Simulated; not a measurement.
## Nudged elastic band, with input and output: Si62P (part 1 of 4)

The run: nudged elastic band of Si62P (defect cell, 63 atoms in the cell). Method and program: DFT PBE, scalar-relativistic, plane waves, PAW, PAW set soft_1, spin-polarised.

It belongs to a series of runs on one base structure; here: band between the two ends.

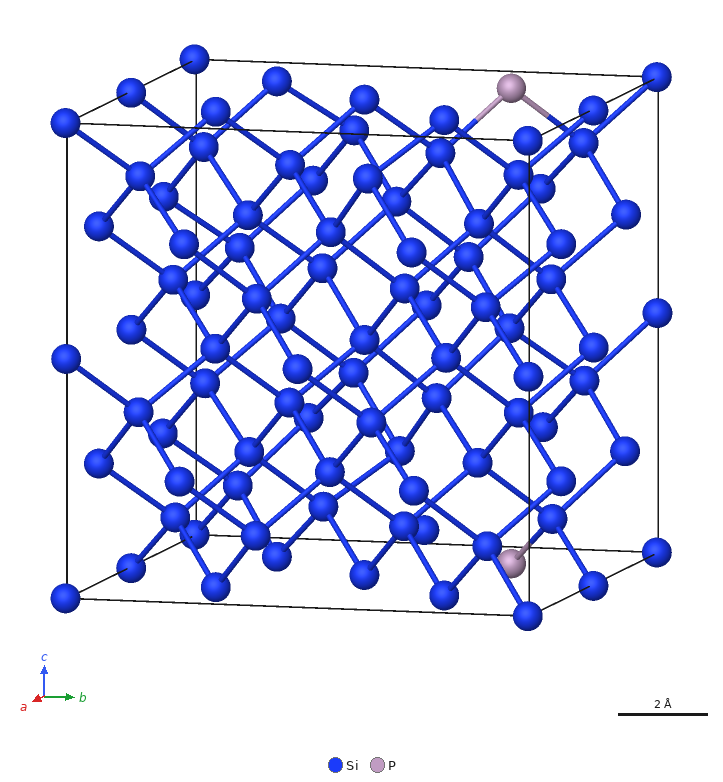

*The starting structure (ball-and-stick view of the cell of the calculation, seen slightly off an axis). An atom can appear more than once, as a periodic image.*

### Input file
```yaml
crystal:
  lattice:
    - [10.86, 0.0, 0.0]
    - [0.0, 10.86, 0.0]
    - [0.0, 0.0, 10.86]
  atoms:
    - { symbol: Si, position: [0.50522211, 0.0006018, -0.00260424] }
    - { symbol: Si, position: [0.62459417, 0.12933363, 0.12482996] }
    - { symbol: Si, position: [0.752152, 0.25258011, -7.762e-05] }
    - { symbol: Si, position: [0.87904873, 0.37421917, 0.12942815] }
    - { symbol: Si, position: [0.74618925, -0.00190059, 0.24958233] }
    - { symbol: Si, position: [0.8708821, 0.11877975, 0.37887667] }
    - { symbol: Si, position: [0.00355299, -0.00227734, 0.00041506] }
    - { symbol: Si, position: [0.12515065, 0.12514169, 0.12477542] }
    - { symbol: Si, position: [0.25320801, 0.24549908, -0.00321451] }
    - { symbol: Si, position: [0.36798376, 0.37809442, 0.12247634] }
    - { symbol: Si, position: [0.49700378, 0.50289425, 0.00067998] }
    - { symbol: Si, position: [0.62556407, 0.62448676, 0.12491479] }
    - { symbol: Si, position: [0.75432967, 0.74748875, 0.00118759] }
    - { symbol: Si, position: [0.87667998, 0.87461265, 0.12594727] }
    - { symbol: Si, position: [0.24958084, -0.00228954, 0.24634137] }
    - { symbol: Si, position: [0.37385616, 0.12391343, 0.37320143] }
    - { symbol: Si, position: [0.49557048, 0.25328115, 0.24994102] }
    - { symbol: Si, position: [0.62239817, 0.37558433, 0.37535343] }
    - { symbol: Si, position: [0.74919617, 0.49853443, 0.25063608] }
    - { symbol: Si, position: [0.87370875, 0.62305641, 0.37628367] }
    - { symbol: Si, position: [0.50059217, -0.00012301, 0.49816513] }
    - { symbol: Si, position: [0.62526029, 0.1250294, 0.62474439] }
    - { symbol: Si, position: [0.74891775, 0.25044522, 0.50102075] }
    - { symbol: Si, position: [0.87446436, 0.37552664, 0.62762516] }
    - { symbol: Si, position: [0.75185353, -0.00017762, 0.74934267] }
    - { symbol: Si, position: [0.87666655, 0.1239013, 0.87613234] }
    - { symbol: Si, position: [0.02576668, 0.50108645, 0.03191865] }
    - { symbol: P, position: [0.24924307, 0.75161048, 0.00061644] }
    - { symbol: Si, position: [0.37515208, 0.8756334, 0.1161396] }
    - { symbol: Si, position: [-0.00430887, 0.24228572, 0.25412738] }
    - { symbol: Si, position: [0.12030773, 0.37431447, 0.37074573] }
    - { symbol: Si, position: [0.21750877, 0.5015187, 0.22388461] }
    - { symbol: Si, position: [0.3581221, 0.6203827, 0.35857835] }
    - { symbol: Si, position: [0.49368051, 0.74676186, 0.24535039] }
    - { symbol: Si, position: [0.62111405, 0.87146006, 0.37253534] }
    - { symbol: Si, position: [0.00019413, -0.00184675, 0.50363777] }
    - { symbol: Si, position: [0.12495812, 0.12937305, 0.62510451] }
    - { symbol: Si, position: [0.24997404, 0.25264023, 0.49754597] }
    - { symbol: Si, position: [0.37410354, 0.37784756, 0.62490198] }
    - { symbol: Si, position: [0.49346917, 0.50220983, 0.49454175] }
    - { symbol: Si, position: [0.62471401, 0.62561435, 0.62508733] }
    - { symbol: Si, position: [0.74932642, 0.75010627, 0.50052808] }
    - { symbol: Si, position: [0.87736452, 0.87139967, 0.62868347] }
    - { symbol: Si, position: [0.25236466, 0.00064202, 0.74464304] }
    - { symbol: Si, position: [0.37894708, 0.12245969, 0.87089792] }
    - { symbol: Si, position: [0.50111998, 0.25191176, 0.74864824] }
    - { symbol: Si, position: [0.62483328, 0.37776767, 0.87575303] }
    - { symbol: Si, position: [0.7551341, 0.50219609, 0.7563765] }
    - { symbol: Si, position: [0.89113327, 0.62030887, 0.8916874] }
    - { symbol: Si, position: [-0.00367709, 0.74931926, 0.25387305], spin: 0.15 }
    - { symbol: Si, position: [0.12407662, 0.87475358, 0.37342185] }
    - { symbol: Si, position: [-0.00078923, 0.49847229, 0.50086988] }
    - { symbol: Si, position: [0.12505345, 0.62451439, 0.62435425] }
    - { symbol: Si, position: [0.24887929, 0.74754593, 0.49564437] }
    - { symbol: Si, position: [0.37596734, 0.87332202, 0.62029976] }
    - { symbol: Si, position: [-3.676e-05, 0.25310732, 0.75431923] }
    - { symbol: Si, position: [0.12748901, 0.37781455, 0.8817876] }
    - { symbol: Si, position: [0.24922057, 0.50282014, 0.75290374] }
    - { symbol: Si, position: [0.37341117, 0.6327208, 0.87649966] }
    - { symbol: Si, position: [0.50072445, 0.75178593, 0.74927126] }
    - { symbol: Si, position: [0.62978086, 0.87327001, 0.87401835] }
    - { symbol: Si, position: [0.00442349, 0.74663163, 0.75617412] }
    - { symbol: Si, position: [0.13358568, 0.87561163, 0.87469932] }
magnetization:
  spin_polarized: true
basis:
  ecutwfc: 420.0
kpoints:
  mp_grid: { grid: [1, 1, 1] }
hamiltonian:
  xc: pbe
  pseudopotentials: { kind: paw, paw: { folder: soft_1 } }
scf:
  occupations: { method: gaussian, width: 0.05 }
  lower_state_search: "off"
neb:
  images: 3
  f_tol: 0.03
  initial_path: idpp
  max_iterations: 47
  spring: 10.0
  final_atoms:
    - { symbol: Si, position: [0.49994984, -5.016e-05, -0.00199675] }
    - { symbol: Si, position: [0.62521081, 0.12521081, 0.12423147] }
    - { symbol: Si, position: [0.74990858, 0.24990858, -0.00042987] }
    - { symbol: Si, position: [0.8735406, 0.3735406, 0.12746493] }
    - { symbol: Si, position: [0.75079189, -0.00200084, 0.24839371] }
    - { symbol: Si, position: [0.87430172, 0.12292289, 0.37569828] }
    - { symbol: Si, position: [0.00555669, -0.00554383, -3.5e-06] }
    - { symbol: Si, position: [0.12507442, 0.12402581, 0.12492558] }
    - { symbol: Si, position: [0.2499188, 0.24939538, 8.12e-05] }
    - { symbol: Si, position: [0.37113797, 0.37799087, 0.12434299] }
    - { symbol: Si, position: [0.49445617, 0.50555669, -3.5e-06] }
    - { symbol: Si, position: [0.62402581, 0.62507442, 0.12492558] }
    - { symbol: Si, position: [0.74939538, 0.7499188, 8.12e-05] }
    - { symbol: Si, position: [0.87799087, 0.87113797, 0.12434299] }
    - { symbol: Si, position: [0.2500035, -0.00554383, 0.24444331] }
    - { symbol: Si, position: [0.37446134, 0.12340807, 0.37176226] }
    - { symbol: Si, position: [0.49799916, 0.25079189, 0.24839371] }
    - { symbol: Si, position: [0.62292289, 0.37430172, 0.37569828] }
    - { symbol: Si, position: [0.74748861, 0.4988104, 0.2511896] }
    - { symbol: Si, position: [0.8735406, 0.62253507, 0.3764594] }
    - { symbol: Si, position: [0.50062839, 0.00062839, 0.49774053] }
    - { symbol: Si, position: [0.62559975, 0.12559975, 0.62440025] }
    - { symbol: Si, position: [0.74984305, 0.24984305, 0.50015695] }
    - { symbol: Si, position: [0.87430172, 0.37430172, 0.62707711] }
    - { symbol: Si, position: [0.75225947, 0.00062839, 0.74937161] }
    - { symbol: Si, position: [0.87823774, 0.12340807, 0.87553866] }
    - { symbol: Si, position: [0.00104476, 0.50104476, 0.00890234] }
    - { symbol: P, position: [0.12745113, 0.62745113, 0.12254887] }
    - { symbol: Si, position: [0.37059934, 0.87059934, 0.1109144] }
    - { symbol: Si, position: [-0.0011896, 0.24748861, 0.2511896] }
    - { symbol: Si, position: [0.12253507, 0.3735406, 0.3764594] }
    - { symbol: Si, position: [0.24109766, 0.50104476, 0.24895524] }
    - { symbol: Si, position: [0.37113797, 0.62565701, 0.37200913] }
    - { symbol: Si, position: [0.49445617, 0.7500035, 0.24444331] }
    - { symbol: Si, position: [0.62340807, 0.87446134, 0.37176226] }
    - { symbol: Si, position: [0.00160629, -0.00200084, 0.49920811] }
    - { symbol: Si, position: [0.12576853, 0.12521081, 0.62478919] }
    - { symbol: Si, position: [0.25042987, 0.24990858, 0.50009142] }
    - { symbol: Si, position: [0.37446134, 0.37823774, 0.62659193] }
    - { symbol: Si, position: [0.49799916, 0.50160629, 0.49920811] }
    - { symbol: Si, position: [0.62521081, 0.62576853, 0.62478919] }
    - { symbol: Si, position: [0.74990858, 0.75042987, 0.50009142] }
    - { symbol: Si, position: [0.87823774, 0.87446134, 0.62659193] }
    - { symbol: Si, position: [0.25199675, -5.016e-05, 0.75005016] }
    - { symbol: Si, position: [0.37627356, 0.12696458, 0.87372644] }
    - { symbol: Si, position: [0.50062839, 0.25225947, 0.74937161] }
    - { symbol: Si, position: [0.62340807, 0.37823774, 0.87553866] }
    - { symbol: Si, position: [0.75079189, 0.50160629, 0.75200084] }
    - { symbol: Si, position: [0.87799087, 0.62565701, 0.87886203] }
    - { symbol: Si, position: [0.00104476, 0.74109766, 0.24895524] }
    - { symbol: Si, position: [0.12565701, 0.87113797, 0.37200913] }
    - { symbol: Si, position: [-0.0011896, 0.4988104, 0.50251139] }
    - { symbol: Si, position: [0.12507442, 0.62507442, 0.62597419] }
    - { symbol: Si, position: [0.2499188, 0.7499188, 0.50060462] }
    - { symbol: Si, position: [0.37627356, 0.87627356, 0.62303542] }
    - { symbol: Si, position: [0.00160629, 0.25079189, 0.75200084] }
    - { symbol: Si, position: [0.12565701, 0.37799087, 0.87886203] }
    - { symbol: Si, position: [0.2500035, 0.50555669, 0.75554383] }
    - { symbol: Si, position: [0.37059934, 0.6390856, 0.87940066] }
    - { symbol: Si, position: [0.49994984, 0.75199675, 0.75005016] }
    - { symbol: Si, position: [0.62696458, 0.87627356, 0.87372644] }
    - { symbol: Si, position: [0.00555669, 0.7500035, 0.75554383] }
    - { symbol: Si, position: [0.1390856, 0.87059934, 0.87940066] }
  order_check: true
```

Launched with:
```bash
dft run input.yaml --threads 4 --pin off --max-ram 10240MiB --backend cpu --events-out ev --progress --plain --runs-dir out
```

### Output
```
Warning: neb: disabling space-group detection — the band's intermediate images generally break the endpoint symmetry, so no spatial operation reduces the k-mesh or symmetrises the density, except that a semilocal band can use its path's symmetry ahead of convergence; time reversal is kept, so that k and −k are solved as one point where they differ and the mesh holds both, and exact exchange and, on two spinor components, a DFT+U term hold to it where the run has them: on two components no moment then forms, and a state that bears one, which a typed moment (crystal.atoms[].spin; refused beside efield: under a hybrid functional) reaches, can lie lower, under hf by electronvolts; crystal.symmetry.detect: false (a key that needs symmetry detection or time reversal refuses this as the deck is read) with time_reversal: false beside it drops time reversal too
Engine: dft, aarch64-unknown-linux-gnu
Pseudopotentials: kind: paw
Pseudopotential: Si, paw, valence charge 4, recommended cutoff 420 eV (normal), [file]
Pseudopotential: P, paw, valence charge 5, recommended cutoff 420 eV (normal), [file]
Functional definition: PBE
  parameter kappa = 0.804
  parameter beta = 0.06672455060314922
  exchange = pbe_x(kappa = kappa, mu = beta*pi^2/3)
  correlation = pbe_c(beta = beta)
parallel-image band execution: 3 concurrent image workers
NEB image 0
Crystal: 63 atoms, lattice volume = 1280.824 Å³
Basis set: ecut = 420 eV, 25173 PW (Γ), exchange–correlation on 150×150×150 points (8 copies of the dense FFT grid, shifted against one another)
Bands: 190, of which v1, the nominal top of the filled ones, is band 127 counted from 1 (126 counted from 0)
Symmetry: 1 space group operations
k-points: 1
Non-local potential: Si, projectors of the file, l = 0: 2, l = 1: 2, l = 2: 1
Non-local potential: P, projectors of the file, l = 0: 2, l = 1: 2, l = 2: 1
PAW form: soft (Blöchl's): semilocal exchange-correlation on the pseudo side does not see the compensation charge
PAW one-centre angular grid: Si, 110 points (default); XC on 64 Gauss nodes
PAW one-centre angular grid: P, 110 points (default); XC on 64 Gauss nodes
Initial density: superposition of atomic densities (chi_scale 0.1, normalization cell)
Starting moments: Σ|m| = 0.15 μB on 1 of 63 sites
Initial wavefunctions: pseudopotential atomic-orbital guess
Functional: x = pbe(κ = 0.804, μ = 0.2195149727645171), c = pbe(β = 0.06672455060314922)
SCF iter   1: F=—  HF=-40173.354925 eV  |F-HF|=—  |Δ(HF+E_count)|=         —  Δρ=2.36e-2 (↑2.36e-2 ↓2.36e-2)  dr2=2.70e1  dr2_m=2.54e-3  M=0.401 μB ∫|m|=0.412 μB  β_m=1.00  ethr=3.10e-3  ⟨swp⟩=8.0  Hψ=2000  notcnv=0  defer=56
preconditioner: auto → Kerker (q_TF=auto, 2.082 Å⁻¹)  [metal: Δε(μ)=0.037 eV  Ē_g=8.032 eV  σ=0.050 eV  W_gap=0.40  n_scr=178 (ndim 8)  ℏωp=16.5 eV  f_vac=0.000  D(μ)=19.65/eV (n_scr^D=92)]
spin=Collinear: Kerker preconditioning applied to the charge; magnetization (m = ρ↑ − ρ↓) channel mixes plain (no charge-response kernel on spin).
SCF iter   2: F=—  HF=-40170.897013 eV  |F-HF|=—  |Δ(HF+E_count)|=    2.46e0  Δρ=1.82e-2 (↑1.82e-2 ↓1.82e-2)  dr2=1.67e1  dr2_m=6.75e-3  M=0.849 μB ∫|m|=0.886 μB  β_m=1.00  ethr=3.10e-3  ⟨swp⟩=1.0  Hψ=438  notcnv=0  defer=57
preconditioner: auto → Resta (q_TF=auto, 2.082 Å⁻¹)  ε∞=5.3  [insulator: Δε(μ)=0.102 eV  Ē_g=7.998 eV  σ=0.050 eV  W_gap=0.85  n_scr=178 (ndim 8)  ℏωp=16.5 eV  f_vac=0.000  D(μ)=8.04/eV (n_scr^D=26)  ε∞_Penn≈5.3]
spin=Collinear: Resta preconditioning applied to the charge; magnetization (m = ρ↑ − ρ↓) channel mixes plain (no charge-response kernel on spin).
SCF iter   3: F=—  HF=-40166.950138 eV  |F-HF|=—  |Δ(HF+E_count)|=    3.95e0  Δρ=3.10e-3 (↑3.10e-3 ↓3.02e-3)  dr2=4.20e-1  dr2_m=1.67e-3  M=0.991 μB ∫|m|=1.118 μB  β_m=1.00  ethr=3.10e-3  ⟨swp⟩=3.0  Hψ=548  notcnv=0  defer=57
SCF iter   4: F=—  HF=-40167.011564 eV  |F-HF|=—  |Δ(HF+E_count)|=   6.14e-2  Δρ=2.09e-3 (↑2.09e-3 ↓2.04e-3)  dr2=2.33e-1  dr2_m=4.92e-4  M=0.998 μB ∫|m|=1.182 μB  β_m=1.00  ethr=1.66e-4  ⟨swp⟩=2.0  Hψ=566  notcnv=0  defer=112
SCF iter   5: F=—  HF=-40167.169451 eV  |F-HF|=—  |Δ(HF+E_count)|=   1.58e-1  Δρ=6.28e-4 (↑6.23e-4 ↓6.28e-4)  dr2=2.42e-2  dr2_m=7.05e-5  M=0.999 μB ∫|m|=1.206 μB  β_m=1.00  ethr=9.20e-5  ⟨swp⟩=3.0  Hψ=457  notcnv=0  defer=112
SCF iter   6: F=—  HF=-40167.189659 eV  |F-HF|=—  |Δ(HF+E_count)|=   2.02e-2  Δρ=1.88e-4 (↑1.87e-4 ↓1.88e-4)  dr2=1.98e-3  dr2_m=2.02e-5  M=0.999 μB ∫|m|=1.214 μB  β_m=0.30  ethr=9.55e-6  ⟨swp⟩=2.0  Hψ=440  notcnv=0  defer=112
Mixer restart at iter 6: flushing history
spin-set hold released at iteration 6 (site moments contracting): the magnetisation degrees of freedom join the quasi-Newton model from the next iteration; the mixer history was flushed
SCF iter   7: F=—  HF=-40167.190182 eV  |F-HF|=—  |Δ(HF+E_count)|=   5.23e-4  Δρ=1.43e-4 (↑1.43e-4 ↓1.43e-4)  dr2=1.01e-3  dr2_m=1.42e-5  M=0.999 μB ∫|m|=1.215 μB  β_m=0.65  ethr=7.84e-7  ⟨swp⟩=2.0  Hψ=334  notcnv=0  defer=112
SCF iter   8: F=—  HF=-40167.191749 eV  |F-HF|=—  |Δ(HF+E_count)|=   1.57e-3  Δρ=3.30e-5 (↑3.30e-5 ↓3.05e-5)  dr2=6.17e-5  dr2_m=1.41e-6  M=0.999 μB ∫|m|=1.216 μB  β_m=0.82  ethr=4.00e-7  ⟨swp⟩=2.0  Hψ=522  notcnv=0  defer=112
SCF iter   9: F=—  HF=-40167.191308 eV  |F-HF|=—  |Δ(HF+E_count)|=   4.41e-4  Δρ=1.15e-5 (↑1.07e-5 ↓1.15e-5)  dr2=1.43e-5  dr2_m=2.35e-7  M=0.999 μB ∫|m|=1.216 μB  β_m=0.91  ethr=2.44e-8  ⟨swp⟩=2.5  Hψ=635  notcnv=0  defer=112
SCF iter  10: F=—  HF=-40167.191322 eV  |F-HF|=—  |Δ(HF+E_count)|=   1.46e-5  Δρ=5.73e-6 (↑5.73e-6 ↓3.81e-6)  dr2=4.65e-6  dr2_m=6.67e-8  M=0.999 μB ∫|m|=1.216 μB  β_m=0.88  ethr=5.67e-9  ⟨swp⟩=2.5  Hψ=526  notcnv=0  defer=112
SCF iter  11: F=—  HF=-40167.191323 eV  |F-HF|=—  |Δ(HF+E_count)|=   8.05e-7  Δρ=1.17e-6 (↑8.84e-7 ↓1.17e-6)  dr2=1.22e-7  dr2_m=4.69e-9  M=0.999 μB ∫|m|=1.216 μB  β_m=0.89  ethr=1.84e-9  ⟨swp⟩=2.0  Hψ=462  notcnv=0  defer=112
iter 12 did not close the SCF: its close was put off for a magnetic moment that had not settled (scf_convergence_deferred on its scf_iter line)
SCF iter  12: F=-40167.191323 eV  HF=-40167.191323 eV  |F-HF|=6.05e-9  |Δ(HF+E_count)|=   1.82e-8  Δρ=4.42e-7 (↑4.42e-7 ↓3.82e-7)  dr2=5.72e-9  dr2_m=1.20e-9  M=0.999 μB ∫|m|=1.216 μB  β_m=0.94  ethr=3.95e-11  ⟨swp⟩=5.0  Hψ=1093  notcnv=0
SCF iter  13: F=-40167.191323 eV  HF=-40167.191323 eV  |F-HF|=5.09e-10  |Δ(HF+E_count)|=   1.02e-8  Δρ=1.57e-7 (↑1.57e-7 ↓1.39e-7)  dr2=9.07e-10  dr2_m=1.77e-10  M=0.999 μB ∫|m|=1.216 μB  ethr=2.26e-12  ⟨swp⟩=1.0  Hψ=915  notcnv=0
SCF 1 converged in 13 iterations: F = -40167.191323 eV  dr2 = 9.07e-10
  greatest PAW one-centre occupation: 0.789 electrons in one spin orbital (limit 2), on the P atom at site 27 (counted from 0), in its partial waves of l = 0
NSCF: frozen V_eff on 1 k-points
NEB image 4
```

The PBE path search behind this (63 atoms in its input) needed 20 min on 4 threads of Arm Neoverse V2, with a peak memory of 4.5 GiB. The host was shared with other jobs. The program was a development build.
